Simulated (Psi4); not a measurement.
# CBr2ClF (dibromochlorofluoromethane) at CCSD(T)/cc-pVDZ

Aim: the energy change on altering one bond length of CBr2ClF (dibromochlorofluoromethane) at CCSD(T)/cc-pVDZ, from 2 runs. 

Program for the calculation: Psi4 1.11.

### 1 The system as given

The species is CBr2ClF (5 atoms), meant as a singlet with charge 0. As SMILES, `FC(Cl)(Br)Br`. Geometry: relaxed at PBE0-D4/def2-TZVP.

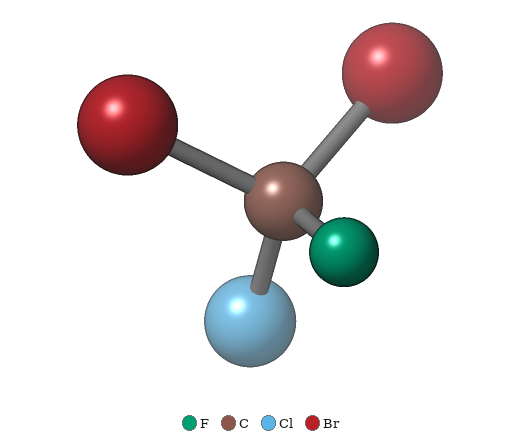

The structure, seen from a chosen angle (fluorine teal, carbon brown, chlorine blue, bromine red).

### 2 The energy at CCSD(T)/cc-pVDZ

Input file job.in:

```
memory 1.6 GB

molecule system {
  0 1
  F
  C 1 r2
  Cl 2 r3 1 a3
  Br 2 r4 1 a4 3 d4
  Br 2 r5 1 a5 3 d5

  r2 = 1.331138
  r3 = 1.752345
  a3 = 108.8489
  r4 = 1.936224
  a4 = 108.24833
  d4 = -120.19668
  r5 = 1.936234
  a5 = 108.24443
  d5 = 120.18366
  symmetry c1
}

set {
  basis cc-pVDZ
  puream true
  e_convergence 1e-09
  d_convergence 1e-08
  scf_type pk
  num_frozen_docc 25
}

e, wfn = energy('ccsd(t)', return_wfn=True)
print_variables()
```

On the command line:

```bash
$ psi4 -i job.in -o job.out -n 1
```

job.out, cut to the lines that bear on the results:

```text
[...]
  Running in c1 symmetry.
[...]
  Nuclear repulsion =  735.525495342048544
[...]
  Multiplicity = 1
[...]
  Nalpha       = 51
  Nbeta        = 51
[...]
    Number of basis functions: 100
[...]
   @RHF iter   1: -5741.19926530250359   -3.05272e+00   8.87612e-03 DIIS/ADIIS
[...]
   @RHF iter  12: -5741.54191321344115   -1.27329e-11   6.74830e-09 DIIS
[...]
    Orbital Energies [Eh]
    ---------------------
    Doubly Occupied:
       1A   -490.106214     2A   -490.106201     3A   -104.872665
       4A    -65.242621     5A    -65.242608     6A    -58.599636
       7A    -58.599624     8A    -58.597974     9A    -58.597962
      10A    -58.597955    11A    -58.597943    12A    -26.365791
      13A    -11.509193    14A    -10.601052    15A     -9.891469
      16A     -9.891443    17A     -8.068589    18A     -8.064614
      19A     -8.064595    20A     -7.505284    21A     -7.505272
      22A     -7.495094    23A     -7.495082    24A     -7.495030
      25A     -7.495018    26A     -3.242540    27A     -3.242528
      28A     -3.237517    29A     -3.237498    30A     -3.237466
      31A     -3.237439    32A     -3.225508    33A     -3.225503
      34A     -3.225495    35A     -3.225489    36A     -1.698595
[...]
  @RHF Final Energy: -5741.54191321344115
   => Energetics <=
    Nuclear Repulsion Energy =            735.5254953420485435
    One-Electron Energy =               -9456.1028916392933752
    Two-Electron Energy =                2979.0354830838045928
    Total Energy =                      -5741.5419132134411484
[...]
 Multipole Moments:
 ------------------------------------------------------------------------------------
     Multipole            Electronic (a.u.)      Nuclear  (a.u.)        Total (a.u.)
 ------------------------------------------------------------------------------------
 L = 1.  Multiply by 2.5417464519 to convert [e a0] to [Debye]
 Dipole X            :          0.0003621           -0.0004644           -0.0001023
 Dipole Y            :          6.7659976           -6.7118488            0.0541488
 Dipole Z            :          2.1838275           -1.9385533            0.2452742
 Magnitude           :                                                    0.2511803
[...]
      * MP2 total energy                      = -5742.263819250646520
[...]
      * CCSD total energy                     = -5742.289588027925674
[...]
      * CCSD(T) total energy                  = -5742.310255058560870
[...]
```

Run time: 2.8 min. Hardware: 1 thread of Intel Xeon Platinum 8488C (Sapphire Rapids), shared host; peak memory 0.69 GiB.

### 3 The distorted shape at the same level

Input file job.in:

```
memory 1.6 GB

molecule system {
  0 1
  F      4.24682498     0.49662569     3.98740716
  C      2.08365549     1.70812911     3.56240776
  Cl     0.15972532     1.43487472     6.24374015
  Br    -1.47757686    -1.65728981    -2.82419569
  Br     2.85182916     5.22112998     2.88664169
  units bohr
  symmetry c1
}

set globals {
  basis cc-pVDZ
  puream true
  e_convergence 1e-09
  d_convergence 1e-08
  scf_type pk
  num_frozen_docc 25
}

energy("ccsd(t)")
print_variables()
```

On the command line:

```bash
$ psi4 job.in job.out -n 1
```

job.out, cut to the lines that bear on the results:

```text
[...]
  Running in c1 symmetry.
[...]
  Nuclear repulsion =  553.042115650949086
[...]
  Multiplicity = 1
[...]
  Nalpha       = 51
  Nbeta        = 51
[...]
    Number of basis functions: 100
[...]
   @RHF iter   1: -5740.81404137884147   -3.31243e+00   9.80063e-03 ADIIS/DIIS
[...]
   @RHF iter  20: -5741.34758323409551   -1.09139e-11   8.86116e-09 DIIS
[...]
    Orbital Energies [Eh]
    ---------------------
    Doubly Occupied:
       1A   -490.175536     2A   -490.020192     3A   -104.943746
       4A    -65.311134     5A    -65.153802     6A    -58.668302
       7A    -58.666464     8A    -58.666276     9A    -58.511125
      10A    -58.509535    11A    -58.509534    12A    -26.440475
      13A    -11.577617    14A    -10.669917    15A     -9.959050
      16A     -9.796847    17A     -8.137264    18A     -8.133450
      19A     -8.133070    20A     -7.573160    21A     -7.562495
      22A     -7.561502    23A     -7.409077    24A     -7.400896
      25A     -7.400893    26A     -3.310690    27A     -3.305924
      28A     -3.304628    29A     -3.292073    30A     -3.292042
      31A     -3.145347    32A     -3.142069    33A     -3.142066
      34A     -3.132205    35A     -3.132205    36A     -1.759025
[...]
  @RHF Final Energy: -5741.34758323409551
   => Energetics <=
    Nuclear Repulsion Energy =            553.0421156509490856
    One-Electron Energy =               -9090.3010810957857757
    Two-Electron Energy =                2795.9113822107415217
    Total Energy =                      -5741.3475832340955094
[...]
 Multipole Moments:
 ------------------------------------------------------------------------------------
     Multipole            Electronic (a.u.)      Nuclear  (a.u.)        Total (a.u.)
 ------------------------------------------------------------------------------------
 L = 1.  Multiply by 2.5417464519 to convert [e a0] to [Debye]
 Dipole X            :         -0.2279955            1.3961165            1.1681211
 Dipole Y            :          2.6524057           -0.8467455            1.8056603
 Dipole Z            :         -7.2548598            9.8275425            2.5726826
 Magnitude           :                                                    3.3531495
[...]
      * MP2 total energy                      = -5742.138208188288445
[...]
      * CCSD total energy                     = -5742.159948207072375
[...]
      * CCSD(T) total energy                  = -5742.240592947921868
[...]
```

Wall time 3 min (1 thread of Intel Xeon Platinum 8488C (Sapphire Rapids), shared host); peak memory 0.69 GiB.

### 4 Outcome

Level: CCSD(T)/cc-pVDZ, 25 core orbitals frozen.

```
                                                          quantity           value
                                         first shape: total energy  -5742.31026 Eh
                  first shape: HOMO energy (Hartree–Fock orbitals)       -11.45 eV
                  first shape: LUMO energy (Hartree–Fock orbitals)         1.98 eV
                first shape: HOMO–LUMO gap (Hartree–Fock orbitals)        13.43 eV
         first shape: correlation energy (25 core orbitals frozen)      -768.3 mEh
                                       first shape: (T) correction      -20.67 mEh
                                        first shape: T1 diagnostic           0.008
                                     distorted shape: total energy  -5742.24059 Eh
              distorted shape: HOMO energy (Hartree–Fock orbitals)        -8.22 eV
              distorted shape: LUMO energy (Hartree–Fock orbitals)        -4.21 eV
            distorted shape: HOMO–LUMO gap (Hartree–Fock orbitals)         4.01 eV
     distorted shape: correlation energy (25 core orbitals frozen)      -893.0 mEh
                                   distorted shape: (T) correction      -80.64 mEh
                                    distorted shape: T1 diagnostic           0.045
energy change with the C2–Br4 bond stretched from 1.936 to 4.260 Å        1.896 eV
```

**Reading.** One bond (distorted shape) is far stretched, which a spin-restricted single reference describes badly; perturbation theory on it can break down and give far too much correlation. With the C2–Br4 bond stretched from 1.936 to 4.260 Å the energy rises by 1.90 eV (44 kcal/mol). The first shape isn't relaxed at this level, so the change isn't measured from a minimum. A restricted reference can't describe the breaking bond well at this length. The triples (first shape) make up 2.7 % of the correlation energy. The T1 diagnostic (distorted shape) of 0.045 is above the customary mark for such species, so a single reference may not serve. The triples (distorted shape) make up 9.0 % of the correlation energy.
